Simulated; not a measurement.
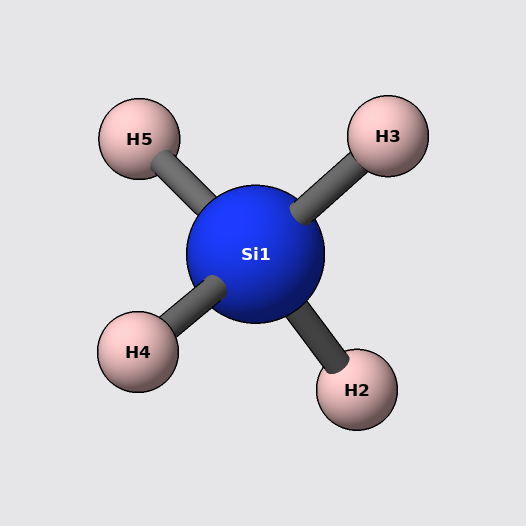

The questions are on Mulliken charges. Computed geometry: PBE0-D4/def2-TZVP optimisation. Method: RKS PBE0-D4/def2-TZVP.

Give the Mulliken charges atom by atom.

| atom | value (e) |
| --- | --- |
| Si1 | 0.07 |
| H2 | −0.02 |
| H3 | −0.02 |
| H4 | −0.02 |
| H5 | −0.02 |

Mulliken values depend strongly on the basis set and can even reverse the polarity of a bond.

Timing: the PBE0-D4/def2-TZVP vibrational analysis behind this (5 atoms in its input) took 3 s (wall time) on 2 threads of Intel Xeon 6975P-C. The host was shared, and the program was a development build.
